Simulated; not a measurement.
# Geometry relaxation, with input and output: GaHClOF (charge −1) (part 1 of 2)

GaHClOF, charge −1, multiplicity 2, computed with wB97X-V/def2-SVP, UKS.

The geometry comes from this level: PBE0-D4/def2-TZVP.

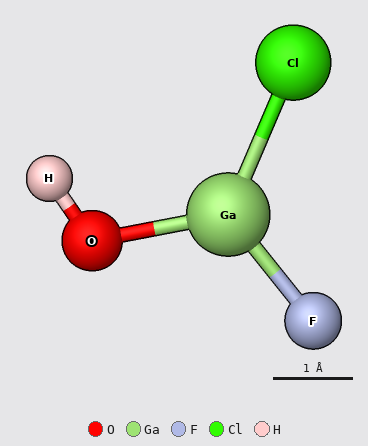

Fig. 1: The starting structure (ball-and-stick view, seen on its broad side). Sticks mark near contacts.

The input:
```yaml
crystal:
  periodic: [false, false, false]
  atoms:
    - {symbol: O, position_ang: [-0.411400, -1.212900, 0.567400]}
    - {symbol: Ga, position_ang: [0.024700, 0.194000, -0.397200]}
    - {symbol: F, position_ang: [-0.341800, 0.143700, -2.089800]}
    - {symbol: Cl, position_ang: [0.960300, 1.923100, 0.382300]}
    - {symbol: H, position_ang: [-0.182000, -1.121400, 1.495800]}
basis:
  gaussian:
    orbitals: def2-SVP
total_charge: -1
magnetization:
  spin_polarized: true
  initial_magnetization: 1
hamiltonian:
  xc: {name: wB97X-V}
relax: {}
```

Machine: 1 thread of Intel Xeon @ 2.90GHz (Ice Lake), 32 GiB of memory available, shared host.

Command:
```bash
dft run input.yaml --threads 1 --pin off --max-ram 3480MiB --events-out events.jsonl --progress --plain --runs-dir runs
```

Output:
```
The last accepted step is kept in runs//last_step.txt (removed where the run ends without a failure and the disk answers)
Functional definition: wB97X-V
  name "wB97X-V"
  parameter omega = 0.3/bohr
  parameter cx = 0.167
  parameter cx1 = 0.603
  parameter cx2 = 1.194
  parameter css0 = 0.556
  parameter css1 = -0.257
  parameter cos0 = 1.219
  parameter cos1 = -1.850
  parameter b = 6.0
  parameter c = 0.01
  exchange = spin_sum(e_x_unif_sr(omega)*poly(b97_u_x, 1 - cx, cx1, cx2)) + cx*exact_x_sr(omega) + exact_x_lr(omega)
  correlation = spin_sum(e_c_pw_same_spin*poly(b97_u_same, css0, css1))
      + integral(e_c_pw_opposite_spin*poly(b97_u_opposite, cos0, cos1)) + vv10(b, c)
836 factors; integrals over basis functions are off by at most 3.2e-4 eV
216 factors; integrals over basis functions are off by at most 1.3e-6 eV
mean field evaluation 1: about -69658.6015 eV, gradient 2.3e1 eV
mean field evaluation 2: about -69658.2396 eV, gradient 2.8e1 eV
mean field evaluation 4: about -69660.6818 eV, gradient 9.8e-1 eV
mean field evaluation 8: about -69660.6996 eV, gradient 5.7e-2 eV
mean field evaluation 16: about -69660.6997 eV, gradient 2.7e-4 eV
mean field evaluation 32: about -69660.1835 eV, gradient 4.0e0 eV
mean field -69660.69973236 eV, -2559.9834974460 hartree, gradient 2.2e-5 eV, S^2 0.752834; 2 other end points of the search recorded, 0 dependent functions left out
the calculation of the forces begins
reference -69660.69973325 eV, -2559.9834974789 hartree; 34, 33 occupied and 49, 50 virtual orbitals, 836 factors
relax step   1: F+E_penalty+E_count = -69660.69973236 eV  Δ(F+E_penalty+E_count) = +0.000e0 eV  max|allowed force component| = 2.572e0 eV/Å  Δτ_max = 0.0000 Å  (67 SCF iters, accepted)
these checks for a lower state are left out or cut short: starts, cluster_reference, orbital_swaps, neighbouring_geometries, increment
836 factors; integrals over basis functions are off by at most 3.2e-4 eV
216 factors; integrals over basis functions are off by at most 1.4e-6 eV
mean field -69661.20446606 eV, -2560.0020460674 hartree, gradient 2.6e-5 eV, S^2 0.753539; 0 other end points of the search recorded, 0 dependent functions left out
[... from here on the field's lines of each further geometry are left out, up to the last ...]
relax step   2: F+E_penalty+E_count = -69661.20446606 eV  Δ(F+E_penalty+E_count) = -5.047e-1 eV  max|allowed force component| = 1.284e0 eV/Å  Δτ_max = 0.1451 Å  (44 SCF iters, accepted)
relax step   3: F+E_penalty+E_count = -69661.51307159 eV  Δ(F+E_penalty+E_count) = -3.086e-1 eV  max|allowed force component| = 1.128e0 eV/Å  Δτ_max = 0.1956 Å  (45 SCF iters, accepted)
relax step   4: F+E_penalty+E_count = -69661.75575500 eV  Δ(F+E_penalty+E_count) = -2.427e-1 eV  max|allowed force component| = 1.237e0 eV/Å  Δτ_max = 0.1953 Å  (41 SCF iters, accepted)
relax step   5: F+E_penalty+E_count = -69661.97071156 eV  Δ(F+E_penalty+E_count) = -2.150e-1 eV  max|allowed force component| = 1.790e0 eV/Å  Δτ_max = 0.1970 Å  (37 SCF iters, accepted)
relax step   6: F+E_penalty+E_count = -69662.25262324 eV  Δ(F+E_penalty+E_count) = -2.819e-1 eV  max|allowed force component| = 1.151e0 eV/Å  Δτ_max = 0.1800 Å  (36 SCF iters, accepted)
relax step   7: F+E_penalty+E_count = -69662.33845599 eV  Δ(F+E_penalty+E_count) = -8.583e-2 eV  max|allowed force component| = 3.239e-1 eV/Å  Δτ_max = 0.1385 Å  (35 SCF iters, accepted)
relax step   8: F+E_penalty+E_count = -69662.34979867 eV  Δ(F+E_penalty+E_count) = -1.134e-2 eV  max|allowed force component| = 1.597e-1 eV/Å  Δτ_max = 0.0283 Å  (32 SCF iters, accepted)
relax step   9: F+E_penalty+E_count = -69662.35149877 eV  Δ(F+E_penalty+E_count) = -1.700e-3 eV  max|allowed force component| = 4.499e-2 eV/Å  Δτ_max = 0.0279 Å  (33 SCF iters, accepted)
relax step  10: F+E_penalty+E_count = -69662.35255532 eV  Δ(F+E_penalty+E_count) = -1.057e-3 eV  max|allowed force component| = 5.367e-2 eV/Å  Δτ_max = 0.0219 Å  (32 SCF iters, accepted)
relax step  11: F+E_penalty+E_count = -69662.35329567 eV  Δ(F+E_penalty+E_count) = -7.403e-4 eV  max|allowed force component| = 2.852e-1 eV/Å  Δτ_max = 0.0498 Å  (35 SCF iters, accepted)
relax step  12: F+E_penalty+E_count = -69662.35446331 eV  Δ(F+E_penalty+E_count) = -1.168e-3 eV  max|allowed force component| = 1.930e-1 eV/Å  Δτ_max = 0.0195 Å  (32 SCF iters, accepted)
relax step  13: F+E_penalty+E_count = -69662.35560249 eV  Δ(F+E_penalty+E_count) = -1.139e-3 eV  max|allowed force component| = 1.566e-1 eV/Å  Δτ_max = 0.0389 Å  (32 SCF iters, accepted)
relax step  14: F+E_penalty+E_count = -69662.35615350 eV  Δ(F+E_penalty+E_count) = -5.510e-4 eV  max|allowed force component| = 1.319e-1 eV/Å  Δτ_max = 0.0080 Å  (29 SCF iters, accepted)
relax step  15: F+E_penalty+E_count = -69662.32424068 eV  Δ(F+E_penalty+E_count) = +3.191e-2 eV  max|allowed force component| = 1.591e0 eV/Å  Δτ_max = 0.1904 Å  (37 SCF iters, rejected (line search))
relax step  16: F+E_penalty+E_count = -69662.35920422 eV  Δ(F+E_penalty+E_count) = -3.051e-3 eV  max|allowed force component| = 2.816e-1 eV/Å  Δτ_max = 0.0905 Å  (35 SCF iters, accepted)
relax step  17: F+E_penalty+E_count = -69662.36049069 eV  Δ(F+E_penalty+E_count) = -1.286e-3 eV  max|allowed force component| = 2.100e-1 eV/Å  Δτ_max = 0.0214 Å  (32 SCF iters, accepted)
relax step  18: F+E_penalty+E_count = -69662.36114405 eV  Δ(F+E_penalty+E_count) = -6.534e-4 eV  max|allowed force component| = 1.473e-1 eV/Å  Δτ_max = 0.0088 Å  (31 SCF iters, accepted)
relax step  19: F+E_penalty+E_count = -69662.36216645 eV  Δ(F+E_penalty+E_count) = -1.022e-3 eV  max|allowed force component| = 1.885e-1 eV/Å  Δτ_max = 0.0245 Å  (32 SCF iters, accepted)
relax step  20: F+E_penalty+E_count = -69662.36219965 eV  Δ(F+E_penalty+E_count) = -3.320e-5 eV  max|allowed force component| = 1.889e-1 eV/Å  Δτ_max = 0.0088 Å  (29 SCF iters, accepted)
relax step  21: F+E_penalty+E_count = -69662.36220883 eV  Δ(F+E_penalty+E_count) = -9.181e-6 eV  max|allowed force component| = 1.883e-1 eV/Å  Δτ_max = 0.0090 Å  (29 SCF iters, accepted)
relax step  22: F+E_penalty+E_count = -69662.36223354 eV  Δ(F+E_penalty+E_count) = -2.471e-5 eV  max|allowed force component| = 1.925e-1 eV/Å  Δτ_max = 0.0091 Å  (29 SCF iters, accepted)
relax step  23: F+E_penalty+E_count = -69662.36232123 eV  Δ(F+E_penalty+E_count) = -8.769e-5 eV  max|allowed force component| = 1.954e-1 eV/Å  Δτ_max = 0.0091 Å  (30 SCF iters, accepted)
relax step  24: F+E_penalty+E_count = -69662.36234977 eV  Δ(F+E_penalty+E_count) = -2.854e-5 eV  max|allowed force component| = 2.033e-1 eV/Å  Δτ_max = 0.0096 Å  (30 SCF iters, accepted)
relax step  25: F+E_penalty+E_count = -69662.36239311 eV  Δ(F+E_penalty+E_count) = -4.334e-5 eV  max|allowed force component| = 2.054e-1 eV/Å  Δτ_max = 0.0103 Å  (29 SCF iters, accepted)
relax step  26: F+E_penalty+E_count = -69662.36244149 eV  Δ(F+E_penalty+E_count) = -4.838e-5 eV  max|allowed force component| = 2.139e-1 eV/Å  Δτ_max = 0.0109 Å  (29 SCF iters, accepted)
relax step  27: F+E_penalty+E_count = -69662.36247555 eV  Δ(F+E_penalty+E_count) = -3.405e-5 eV  max|allowed force component| = 2.224e-1 eV/Å  Δτ_max = 0.0123 Å  (29 SCF iters, accepted)
relax step  28: F+E_penalty+E_count = -69662.36249528 eV  Δ(F+E_penalty+E_count) = -1.974e-5 eV  max|allowed force component| = 2.206e-1 eV/Å  Δτ_max = 0.0146 Å  (29 SCF iters, accepted)
relax step  29: F+E_penalty+E_count = -69662.36252595 eV  Δ(F+E_penalty+E_count) = -3.067e-5 eV  max|allowed force component| = 2.185e-1 eV/Å  Δτ_max = 0.0176 Å  (31 SCF iters, accepted)
relax step  30: F+E_penalty+E_count = -69662.36271769 eV  Δ(F+E_penalty+E_count) = -1.917e-4 eV  max|allowed force component| = 2.173e-1 eV/Å  Δτ_max = 0.0223 Å  (31 SCF iters, accepted)
relax step  31: F+E_penalty+E_count = -69662.30998630 eV  Δ(F+E_penalty+E_count) = +5.273e-2 eV  max|allowed force component| = 1.645e0 eV/Å  Δτ_max = 0.1951 Å  (37 SCF iters, rejected (line search))
relax step  32: F+E_penalty+E_count = -69662.36611720 eV  Δ(F+E_penalty+E_count) = -3.400e-3 eV  max|allowed force component| = 1.174e-1 eV/Å  Δτ_max = 0.0635 Å  (35 SCF iters, accepted)
relax step  33: F+E_penalty+E_count = -69662.36998633 eV  Δ(F+E_penalty+E_count) = -3.869e-3 eV  max|allowed force component| = 5.143e-2 eV/Å  Δτ_max = 0.0898 Å  (35 SCF iters, accepted)
relax step  34: F+E_penalty+E_count = -69662.32375421 eV  Δ(F+E_penalty+E_count) = +4.623e-2 eV  max|allowed force component| = 1.689e0 eV/Å  Δτ_max = 0.1264 Å  (35 SCF iters, rejected (line search))
relax step  35: F+E_penalty+E_count = -69662.36981602 eV  Δ(F+E_penalty+E_count) = +1.703e-4 eV  max|allowed force component| = 1.255e-1 eV/Å  Δτ_max = 0.0551 Å  (35 SCF iters, rejected (line search))
relax step  36: F+E_penalty+E_count = -69662.37053517 eV  Δ(F+E_penalty+E_count) = -5.488e-4 eV  max|allowed force component| = 3.940e-2 eV/Å  Δτ_max = 0.0276 Å  (32 SCF iters, accepted)
relax step  37: F+E_penalty+E_count = -69662.37090547 eV  Δ(F+E_penalty+E_count) = -3.703e-4 eV  max|allowed force component| = 4.096e-2 eV/Å  Δτ_max = 0.0268 Å  (31 SCF iters, accepted)
relax step  38: F+E_penalty+E_count = -69662.37095059 eV  Δ(F+E_penalty+E_count) = -4.512e-5 eV  max|allowed force component| = 1.127e-2 eV/Å  Δτ_max = 0.0018 Å  (27 SCF iters, accepted)
relax step  39: F+E_penalty+E_count = -69662.37094595 eV  Δ(F+E_penalty+E_count) = +4.643e-6 eV  max|allowed force component| = 2.614e-2 eV/Å  Δτ_max = 0.0013 Å  (27 SCF iters, rejected (line search))
the calculation of the forces begins
reference -69662.37095901 eV, -2560.0449138927 hartree; 34, 33 occupied and 49, 50 virtual orbitals, 837 factors
relax step  40: F+E_penalty+E_count = -69662.37095980 eV  Δ(F+E_penalty+E_count) = -9.209e-6 eV  max|allowed force component| = 2.703e-3 eV/Å  Δτ_max = 0.0006 Å  (25 SCF iters, accepted)
```

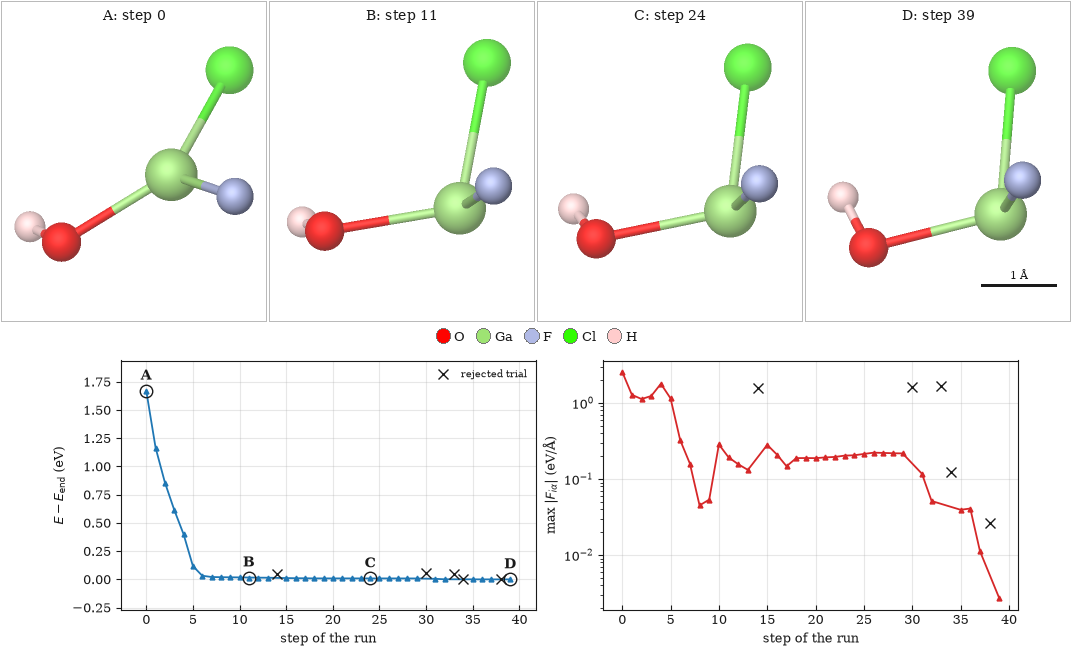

Fig. 2: Frames of the relaxation (ball-and-stick view, seen at a tilt) above the curves, on which the letters mark them (the first geometry is step 0 here and step 1 in the log).

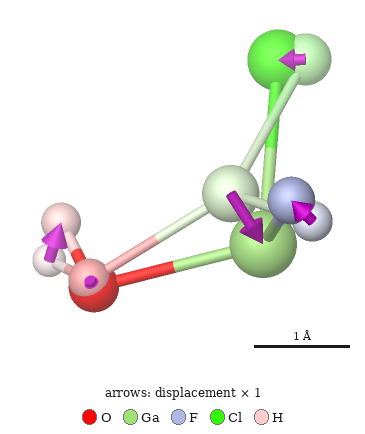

Fig. 3: Start (faint) and end (solid) with the displacements as pink arrows, at true length (ball-and-stick view, seen at a tilt). The two geometries are laid on each other by the best rigid fit. After 39 geometry steps the energy has fallen by 1.671 eV. Largest force component: 2.6 eV/Å at the start, 0.0027 eV/Å at the end. The line search rejected the trial steps at points 14, 30, 33, 34, 38 (counted from 0) and went back. The largest move after the best rigid fit is that of Ga2, 0.65 Å. Largest moves by element: Ga 0.65 Å, H 0.44 Å, F 0.33 Å, Cl 0.29 Å, O 0.13 Å. Distances before and after: Ga2–Cl4 2.115 → 2.306 Å, O1–Ga2 1.761 → 1.851 Å, Ga2–F3 1.733 → 1.811 Å, O1–H5 0.961 → 0.966 Å. Among the angles that change: O1–Ga2–Cl4 124.1° → 102.0°, F3–Ga2–Cl4 118.5° → 106.7°, Ga2–O1–H5 113.2° → 104.0°. (Atoms are counted from 1 in the order of the input.)

```
837 factors; integrals over basis functions are off by at most 4.1e-4 eV
216 factors; integrals over basis functions are off by at most 8.0e-7 eV
mean field -69662.37095980 eV, -2560.0449139217 hartree, gradient 2.2e-5 eV, S^2 0.752193; 1 other end points of the search recorded, 0 dependent functions left out
the calculation of the forces begins
reference -69662.37095901 eV, -2560.0449138927 hartree; 34, 33 occupied and 49, 50 virtual orbitals, 837 factors
Total energy: -69662.37095901 eV, -2560.0449138927 hartree
Atom 0 at    -0.486760    -1.133982     0.689800 Å, force    -0.000396     0.002703     0.000087 eV/Å
Atom 1 at    -0.620632     0.390441    -0.351095 Å, force    -0.002109    -0.002052    -0.002349 eV/Å
Atom 2 at    -0.251989    -0.030817    -2.073132 Å, force     0.000286     0.000516     0.001281 eV/Å
Atom 3 at     1.149381     1.653587     0.416767 Å, force     0.001258     0.001413     0.000308 eV/Å
Atom 4 at     0.259799    -0.952729     1.276159 Å, force     0.000960    -0.002580     0.000673 eV/Å
Dipole moment:    -0.019085     0.093458     0.235227 e Å
```

Trajectory as extended XYZ (Å, eV, eV/Å), 39 of the 40 frames kept, from step=1 to step=40:
```
5
Properties=species:S:1:pos:R:3:forces:R:3 step=1 energy=-69660.69973
O    -0.4114   -1.2129    0.5674   -0.7988  -2.0848   0.6680
Ga    0.0247    0.1940   -0.3972   -0.2476  -0.5616   0.0519
F    -0.3418    0.1437   -2.0898   -0.5101  -0.0918  -2.3167
Cl    0.9603    1.9231    0.3823    1.3839   2.5724   1.1126
H    -0.1820   -1.1214    1.4958    0.1727   0.1659   0.4843
5
Properties=species:S:1:pos:R:3:forces:R:3 step=2 energy=-69661.20447
O    -0.4319   -1.2661    0.5781   -0.4310  -1.2836   0.5441
Ga    0.0159    0.1827   -0.4037    0.0573   0.2333   0.2167
F    -0.3613    0.1202   -2.1374   -0.2894  -0.1771  -1.1856
Cl    1.0239    2.0506    0.4098    0.6101   1.0898   0.4614
H    -0.1968   -1.1610    1.5117    0.0530   0.1376  -0.0367
5
Properties=species:S:1:pos:R:3:forces:R:3 step=3 energy=-69661.51307
O    -0.4190   -1.3472    0.5563    0.4031  -0.1427  -0.0518
Ga   -0.0461    0.2417   -0.3746   -1.1280   0.2951   0.1073
F    -0.3802    0.0308   -2.1681    0.3814  -0.1880   0.2318
Cl    1.1318    2.2101    0.4445    0.3649  -0.0591  -0.0341
H    -0.2367   -1.2088    1.5004   -0.0214   0.0948  -0.2532
5
Properties=species:S:1:pos:R:3:forces:R:3 step=4 energy=-69661.75576
O    -0.3476   -1.3988    0.5283    0.5713   1.0509  -0.0145
Ga   -0.2151    0.3290   -0.3302   -0.8420  -0.3996  -0.3600
F    -0.3423   -0.0311   -2.1727    0.4732   0.2171   1.2372
Cl    1.2184    2.2497    0.4469   -0.1444  -0.8234  -0.3275
H    -0.2636   -1.2222    1.4861   -0.0580  -0.0449  -0.5353
5
Properties=species:S:1:pos:R:3:forces:R:3 step=5 energy=-69661.97071
O    -0.2055   -1.3844    0.5095   -0.1272   1.7899   0.7656
Ga   -0.3979    0.3938   -0.2958    0.5179  -1.1176  -0.7055
F    -0.2775   -0.0203   -2.1417    0.0535   0.5010   1.5374
Cl    1.2356    2.1313    0.4055   -0.5940  -0.8837  -0.3477
H    -0.3049   -1.1939    1.4809    0.1498  -0.2895  -1.2499
5
Properties=species:S:1:pos:R:3:forces:R:3 step=6 energy=-69662.25262
O    -0.1562   -1.3136    0.5043   -0.2630   1.1512   0.7037
Ga   -0.4494    0.4044   -0.2857    0.4457  -0.9419  -0.5698
F    -0.2284    0.0224   -2.0886   -0.0813   0.3498   0.9258
Cl    1.1761    1.9676    0.3602   -0.2637  -0.3468  -0.1303
H    -0.2923   -1.1543    1.4683    0.1623  -0.2123  -0.9294
```

Run time: the run behind this (5 atoms in its input) needed 8.3 min on one thread of Intel Xeon Platinum 8375C (Ice Lake). The machine was shared, and the program was a development build.
